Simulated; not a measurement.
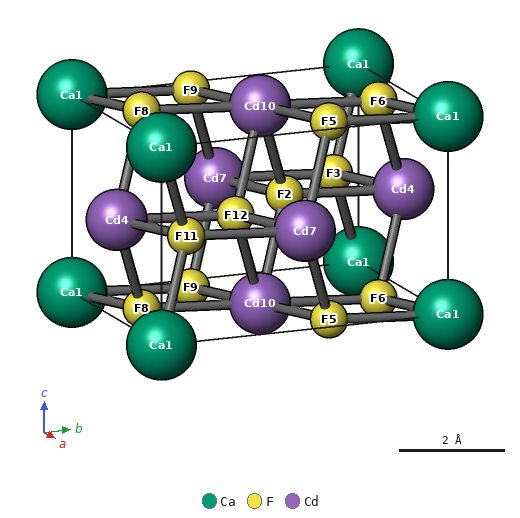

Fig. 1: The structure (ball-and-stick view of the cell of the calculation, seen slightly off an axis; atoms are numbered from 1 in the order of the input). An atom can appear more than once, as a periodic image. Near neighbours in the periodic cell (some may lie outside the picture): Ca has 8 F at 2.34 to 2.35 Å; F has 4 Cd at 2.34 Å; F has 2 Ca at 2.34 Å and 2 Cd at 2.34 Å; Cd has 8 F at 2.34 Å; F has 1 Ca at 2.35 Å and 3 Cd at 2.34 Å.

## Run report: CaCd3F8, dielectric-response calculation

The run: dielectric-response calculation of CaCd3F8 (12 atoms in the cell). Method and program: DFT, r2SCAN, plane waves, PAW, no spin polarisation.

The structure was built on a prototype by a generator; it need not be a known phase. The geometry comes from this level: r2SCAN. Figures and captions count atoms from 1; the log counts them from 0 in places.

## Input file
```yaml
crystal:
  lattice:
    - [3.8216628708, -5.4017712126, 0.0]
    - [3.8216628708, 5.4017712126, 0.0]
    - [0.0, 0.0, 3.8173611527]
  atoms:
    - { symbol: Ca, position: [0.0, 0.0, 0.0] }
    - { symbol: F, position: [0.3751531856, 0.6248468144, 0.5] }
    - { symbol: F, position: [0.1256376483, 0.8743623517, 0.5] }
    - { symbol: Cd, position: [0.5, 0.0, 0.5] }
    - { symbol: F, position: [0.8743202215, 0.6240044593, 0.0] }
    - { symbol: F, position: [0.6240044593, 0.8743202215, 0.0] }
    - { symbol: Cd, position: [0.0, 0.5, 0.5] }
    - { symbol: F, position: [0.3759955407, 0.1256797785, 0.0] }
    - { symbol: F, position: [0.1256797785, 0.3759955407, 0.0] }
    - { symbol: Cd, position: [0.5, 0.5, 0.0] }
    - { symbol: F, position: [0.8743623517, 0.1256376483, 0.5] }
    - { symbol: F, position: [0.6248468144, 0.3751531856, 0.5] }
kpoints:
  mp_grid: { grid: [4, 4, 6] }
hamiltonian:
  xc: r2scan
scf:
  occupations: { method: fixed }
dielectric: {}
```

Machine: 1 × NVIDIA H100 80GB HBM3, 2 threads of AMD EPYC (Zen 3), 1656 GiB of memory available, shared host.

## Log
```
Engine: dft, x86_64-unknown-linux-gnu
Pseudopotentials: kind: paw
Pseudopotential: Ca, paw, valence charge 10, recommended cutoff 500 eV (meta_gga), Ca.paw
Pseudopotential: F, paw, valence charge 7, recommended cutoff 500 eV (meta_gga), F.paw
Pseudopotential: Cd, paw, valence charge 20, recommended cutoff 500 eV (meta_gga), Cd.paw
Functional definition: r2SCAN
  parameter k0 = 0.174
  parameter k1 = 0.065
  parameter a1 = 4.9479
  exchange = r2scan_x(k0 = k0, k1 = k1, a1 = a1)
  correlation = r2scan_c
Crystal: 12 atoms, lattice volume = 157.609 Å³
Basis set: ecut = 500 eV, 3967 PW (Γ), exchange–correlation on 200×200×120 points (64 copies of the dense FFT grid, shifted against one another)
Bands: 76, of which v1, the nominal top of the filled ones, is band 63 counted from 1 (62 counted from 0)
Symmetry: 8 space group operations
k-points: 52 of 96 (irreducible under 1 space group operation, time reversal used)
Non-local potential: Ca, projectors of the file, l = 0: 3, l = 1: 2, l = 2: 2
Non-local potential: F, projectors of the file, l = 0: 2, l = 1: 2, l = 2: 1
Non-local potential: Cd, projectors of the file, l = 0: 3, l = 1: 2, l = 2: 2, l = 3: 1
PAW form: soft (Blöchl's): semilocal exchange-correlation on the pseudo side does not see the compensation charge
PAW frozen core: Ca, regenerated for the run's functional (the file was generated under x = pbe(κ = 0.804, μ = 0.2195149727645171), c = pbe(β = 0.06672455060314922))
PAW frozen core: F, regenerated for the run's functional (the file was generated under x = pbe(κ = 0.804, μ = 0.2195149727645171), c = pbe(β = 0.06672455060314922))
PAW frozen core: Cd, regenerated for the run's functional (the file was generated under x = pbe(κ = 0.804, μ = 0.2195149727645171), c = pbe(β = 0.06672455060314922))
PAW one-centre angular grid: Ca, 302 points (default); XC on 160 Gauss nodes
PAW one-centre angular grid: F, 302 points (default); XC on 160 Gauss nodes
PAW one-centre angular grid: Cd, 590 points (default); XC on 160 Gauss nodes
Initial density: superposition of atomic densities (neutral atoms: chi_scale 0, normalization atom), corrected by the library's trained network
Initial wavefunctions: pseudopotential atomic-orbital guess
Functional: x = r2scan, c = r2scan; τ floored in thin density (d = 2e-4 eV/Å³)
SCF iter   1: F=—  HF=-33116.079586 eV  |F-HF|=—  |Δ(HF+E_count)|=         —  Δρ=1.06e-2  dr2=1.43e-1  dr2_τ=2.98e-1  ethr=1.77e-3  ⟨swp⟩=5.0  Hψ=12548  notcnv=0  defer=503
preconditioner: auto → Resta (q_TF=auto, 2.628 Å⁻¹)  ε∞=4.0  [insulator: Δε(μ)=4.503 eV  Ē_g=17.214 eV  n_scr=56 (ndim 8)  ℏωp=29.6 eV  f_vac=0.134  ε∞_Penn≈4.0]
SCF iter   2: F=—  HF=-33116.237265 eV  |F-HF|=—  |Δ(HF+E_count)|=   1.58e-1  Δρ=4.85e-3  dr2=1.85e-2  dr2_τ=4.47e-3  ethr=1.13e-4  ⟨swp⟩=2.6  Hψ=7355  notcnv=0  defer=554
SCF iter   3: F=—  HF=-33116.238351 eV  |F-HF|=—  |Δ(HF+E_count)|=   1.09e-3  Δρ=1.84e-3  dr2=2.97e-3  dr2_τ=5.32e-4  ethr=1.47e-5  ⟨swp⟩=2.2  Hψ=5884  notcnv=0  defer=572
SCF iter   4: F=—  HF=-33116.238296 eV  |F-HF|=—  |Δ(HF+E_count)|=   5.47e-5  Δρ=2.69e-4  dr2=5.44e-5  dr2_τ=1.39e-5  ethr=2.35e-6  ⟨swp⟩=2.0  Hψ=6344  notcnv=0  defer=572
SCF iter   5: F=—  HF=-33116.237445 eV  |F-HF|=—  |Δ(HF+E_count)|=   8.51e-4  Δρ=9.23e-5  dr2=8.06e-6  dr2_τ=1.12e-6  ethr=4.31e-8  ⟨swp⟩=2.0  Hψ=6194  notcnv=0  defer=518
SCF iter   6: F=—  HF=-33116.239046 eV  |F-HF|=—  |Δ(HF+E_count)|=   1.60e-3  Δρ=3.43e-5  dr2=1.28e-6  dr2_τ=1.47e-7  ethr=6.40e-9  ⟨swp⟩=2.0  Hψ=6536  notcnv=0  defer=476
SCF iter   7: F=—  HF=-33116.239046 eV  |F-HF|=—  |Δ(HF+E_count)|=   8.38e-8  Δρ=7.56e-6  dr2=8.84e-8  dr2_τ=8.00e-9  ethr=1.01e-9  ⟨swp⟩=2.0  Hψ=6111  notcnv=0  defer=477
SCF iter   8: F=—  HF=-33116.239046 eV  |F-HF|=—  |Δ(HF+E_count)|=   4.79e-8  Δρ=2.25e-6  dr2=1.12e-8  dr2_τ=5.85e-10  ethr=7.01e-11  ⟨swp⟩=2.0  Hψ=5524  notcnv=0  defer=477
SCF iter   9: F=—  HF=-33116.239046 eV  |F-HF|=—  |Δ(HF+E_count)|=   3.12e-9  Δρ=1.58e-6  dr2=2.49e-9  dr2_τ=2.38e-10  ethr=8.85e-12  ⟨swp⟩=2.0  Hψ=6178  notcnv=0  defer=477
SCF iter  10: F=—  HF=-33116.239046 eV  |F-HF|=—  |Δ(HF+E_count)|=  2.76e-10  Δρ=6.28e-7  dr2=4.16e-10  dr2_τ=4.50e-11  ethr=1.97e-12  ⟨swp⟩=2.0  Hψ=6188  notcnv=0  defer=477
SCF iter  11: F=-33116.239046 eV  HF=-33116.239046 eV  |F-HF|=4.37e-11  |Δ(HF+E_count)|=  7.28e-12  Δρ=1.61e-7  dr2=2.98e-11  dr2_τ=3.56e-12  ethr=1.00e-12  ⟨swp⟩=11.4  Hψ=16563  notcnv=0
SCF 1 converged in 11 iterations: F = -33116.239046 eV  dr2 = 2.98e-11
  greatest PAW one-centre occupation: 1.003 electrons in one spin orbital (limit 2), on the Cd atom at site 6 (counted from 0), in its partial waves of l = 1
```

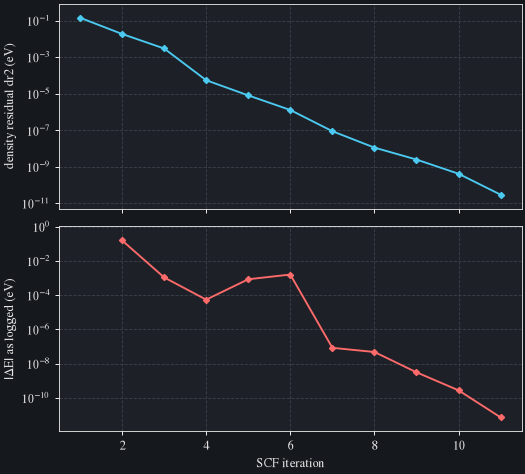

Fig. 2: Convergence of the self-consistent field: density residual dr2 and size of the energy change against the SCF iteration. The residual falls at every step.

```
the response reads at least the filled bands of the reference SCF and the lowest empty band at each k-point, and that SCF's band table does not vouch for those bands. The notice of the band table in this run's record says why
NSCF: frozen V_eff on 1 k-points
NSCF: frozen V_eff on 1 k-points
DFPT response loops at Γ: preconditioner auto → Resta (q_TF=auto, 2.628 Å⁻¹)  ε∞=3.7 (no band partly filled); β = 1.00, the filter's whole step (`scf.mixing.beta` (0.50) is not read by the response loops at its default; to damp them type it under 1.00, their step now; it binds the ground state too); Broyden in place of MSR1
SCF converged after 11 iterations
Free energy (F): -33116.239046 eV
Harris-Foulkes:  -33116.239046 eV  (|F-HF|=4.37e-11)
Internal energy: -33116.239046 eV  (E = F + TS)
E sigma→0 (E₀):  -33116.239046 eV
Fermi energy:    5.214755 eV
--- Per-component energies (eV) ---
  E_band       = -1787.574573
  E_kinetic    = 3464.583965
  E_local      = -15063.916239  (includes V_loc(G=0)·N_el)
  E_nonlocal   = 760.931162
  E_hartree    = 6548.714549
  E_xc         = -1275.751042
  E_vxc        = -1858.231834  (∫ρ·V_xc dr)
  E_paw        = -14817.586143  (= ΣΔE_a)
  E_vpaw       = -2318.106842  (= ΣTr[D̂ρ^β])
  E_aug_tail   = 0.009238  (compensation charges beyond the density's cutoff)
  E_vtau       = 129.726771  (kinetic-family band-sum trace: ∫τ·v_τ [+ j·A + Jᵃ·Aᵃ] dr)
  E_ewald      = -12731.058428
  E_core_change = -2.166110  (= ΣΔE_core)
  E_smearing   = -0.000000  (= −TS)
  E_closure    = 0.000000  (closes the sum)
  Σ components = -33116.239046   (vs F -33116.239046, Δ=0.00e0)
--- Band table (eV; the first three rows and the last of 52) ---
  k-point 0: bands = ["-95.7523", "-95.7523", "-95.7270", "-55.9605", "-55.9602", "-55.9552", "-55.9546", "-55.9546", "-55.9541", "-55.9343", "-55.9308", "-55.9287", "-32.2978", "-16.6115", "-16.3847", "-16.2224", "-16.1531", "-16.1245", "-16.1147", "-15.9686", "-15.6261", "-12.4453", "-12.2797", "-12.1676", "-0.3204", "-0.2895", "-0.2776", "-0.0322", "-0.0037", "0.0567", "0.2579", "0.4049", "0.7188", "0.7577", "0.7829", "0.8114", "0.8484", "0.8597", "1.0402", "2.0526", "2.4158", "2.4298", "2.5191", "3.0194", "3.0696", "3.0974", "3.3868", "3.4648", "3.5220", "3.5616", "3.6552", "3.8433", "3.9637", "4.3168", "4.3273", "4.3300", "4.6989", "4.7031", "4.7134", "4.7436", "4.7677", "5.0621", "5.0859", "9.5672", "13.1402", "13.5902", "14.6139", "15.0100", "15.1689", "15.2343", "16.2897", "16.3526", "16.6463", "16.9239", "18.1791", "18.6435"]
  k-point 1: bands = ["-95.7523", "-95.7523", "-95.7270", "-55.9605", "-55.9602", "-55.9552", "-55.9549", "-55.9549", "-55.9541", "-55.9342", "-55.9311", "-55.9287", "-32.2945", "-16.5747", "-16.3310", "-16.2252", "-16.1535", "-16.1398", "-16.1171", "-16.0176", "-15.6742", "-12.3641", "-12.2779", "-12.2203", "-0.2131", "-0.2074", "-0.1558", "0.0504", "0.1070", "0.1280", "0.3008", "0.4164", "0.6864", "0.7273", "0.7362", "0.7843", "0.7883", "0.7891", "0.9586", "1.8695", "2.1782", "2.5830", "2.6495", "2.7433", "2.9698", "3.0437", "3.4099", "3.4892", "3.5112", "3.6506", "3.7330", "3.8579", "4.0806", "4.1156", "4.2385", "4.2487", "4.5980", "4.7221", "4.7404", "4.7477", "4.8263", "4.9286", "5.0104", "10.1430", "13.3273", "13.7064", "14.7093", "14.8041", "15.2127", "15.8595", "16.3595", "16.4272", "16.5557", "17.2098", "17.6412", "17.9409"]
  k-point 2: bands = ["-95.7523", "-95.7523", "-95.7270", "-55.9604", "-55.9601", "-55.9555", "-55.9555", "-55.9551", "-55.9541", "-55.9342", "-55.9317", "-55.9286", "-32.2878", "-16.4976", "-16.2375", "-16.2307", "-16.1898", "-16.1131", "-16.1038", "-16.1006", "-15.8044", "-12.3265", "-12.2743", "-12.2100", "-0.0612", "-0.0415", "0.1777", "0.2266", "0.2434", "0.2809", "0.4088", "0.5253", "0.5914", "0.6172", "0.6415", "0.6962", "0.7488", "0.7597", "0.8564", "1.7270", "1.8533", "2.3635", "2.4724", "2.8463", "2.9987", "3.0233", "3.2569", "3.2800", "3.3845", "3.6585", "3.6757", "3.8294", "3.9984", "3.9991", "4.0477", "4.2999", "4.4316", "4.6809", "4.7500", "4.8596", "4.8646", "4.8727", "5.0789", "11.4696", "13.7503", "13.7997", "14.5004", "14.8930", "15.5818", "16.0280", "16.2801", "16.7393", "16.8784", "16.9541", "17.1844", "18.1246"]
  k-point 51: bands = ["-95.7523", "-95.7523", "-95.7270", "-55.9604", "-55.9601", "-55.9559", "-55.9558", "-55.9551", "-55.9540", "-55.9342", "-55.9320", "-55.9286", "-32.2845", "-16.4246", "-16.3517", "-16.1599", "-16.1529", "-16.1440", "-16.1212", "-15.9691", "-15.9682", "-12.3834", "-12.2828", "-12.1309", "-0.1130", "-0.0187", "0.0041", "0.1423", "0.1611", "0.1775", "0.5133", "0.6527", "0.7026", "0.8323", "0.8331", "0.8569", "0.9145", "0.9273", "1.0470", "1.8828", "2.2199", "2.2753", "2.4242", "2.4283", "2.5238", "2.5627", "3.0470", "3.1028", "3.2268", "3.3858", "3.5415", "3.6657", "3.6796", "4.0624", "4.0649", "4.5113", "4.6995", "4.7039", "4.7242", "4.9872", "5.0301", "5.0741", "5.1235", "13.1373", "13.5421", "13.6753", "14.7247", "15.0415", "15.0581", "15.0784", "16.2109", "16.2852", "16.4326", "16.5360", "16.6447", "17.9776"]
--- Dielectric response (ions clamped): 3 representative field directions + reference, on 52 of 96 k-points (Σ response iterations 28) ---
  k mesh reduced under 1 symmetry operation, with k and −k counted as one. Each operation leaves every solved perturbation unchanged. A smaller set is not considered because the run solves the response to a homogeneous field
  ε∞ (high-frequency dielectric tensor):
        2.518951    -0.000000    -0.000000
       -0.000000     2.518506    -0.000000
       -0.000000    -0.000000     2.523923
  Born effective charges Z* (e; rows j = field, columns β = displacement):
    site 0:
         2.42231   -0.00000   -0.00000
         0.00000    2.46790    0.00000
        -0.00000    0.00000    2.34594
    site 1:
        -1.19720   -0.00000    0.00000
         0.00000   -1.20817   -0.00000
         0.00000   -0.00000   -1.21979
    site 2:
        -1.27562    0.00000    0.00000
        -0.00000   -1.20939   -0.00000
         0.00000   -0.00000   -1.15298
    site 3:
         2.45121    0.06075   -0.00000
         0.06287    2.36146   -0.00000
        -0.00000   -0.00000    2.45112
    site 4:
        -1.18466    0.05198    0.00000
         0.05052   -1.21161   -0.00000
         0.00000   -0.00000   -1.23711
    site 5:
        -1.18466   -0.05198    0.00000
        -0.05052   -1.21161    0.00000
         0.00000    0.00000   -1.23711
    site 6:
         2.45121   -0.06075   -0.00000
        -0.06287    2.36146    0.00000
        -0.00000    0.00000    2.45112
    site 7:
        -1.18466   -0.05198    0.00000
        -0.05052   -1.21161    0.00000
         0.00000    0.00000   -1.23711
    site 8:
        -1.18466    0.05198    0.00000
         0.05052   -1.21161   -0.00000
         0.00000   -0.00000   -1.23711
    site 9:
         2.35955   -0.00000   -0.00000
        -0.00000    2.49075   -0.00000
        -0.00000   -0.00000    2.44581
    site 10:
        -1.27562    0.00000    0.00000
        -0.00000   -1.20939   -0.00000
         0.00000   -0.00000   -1.15298
    site 11:
        -1.19720   -0.00000    0.00000
         0.00000   -1.20817   -0.00000
         0.00000   -0.00000   -1.21979
  Z* charge neutrality: 3.944e-3 e pre-enforcement
  k-mesh period / interband length: 22.9 Å / 1.07 Å = 21.37 at k = (0.0000, 0.0000, 0.0000), direct gap 4.481 eV — 14 or more, which is no proof of convergence
```

## Summary

| quantity | value |
| --- | --- |
| outcome | converged |
| space group (tolerance 0.01 Å) | Cmmm (65) |
| electrons treated | 126 |
| free energy | −33116.2390 eV |
| Fermi energy | 5.215 eV |
| gap on the k-point mesh | 4.35 eV |
| ε∞ (xx, yy, zz) | 2.52, 2.52, 2.52 |
| Born charges (mean of the diagonal) | Cd10 (2.43 e); Cd4, Cd7 (2.42 e); Ca1 (2.41 e); all 8 F atoms (−1.21 e) |
| wall time | 70 s (CPU time 1.7 min) |
| peak memory | 3.7 GiB |
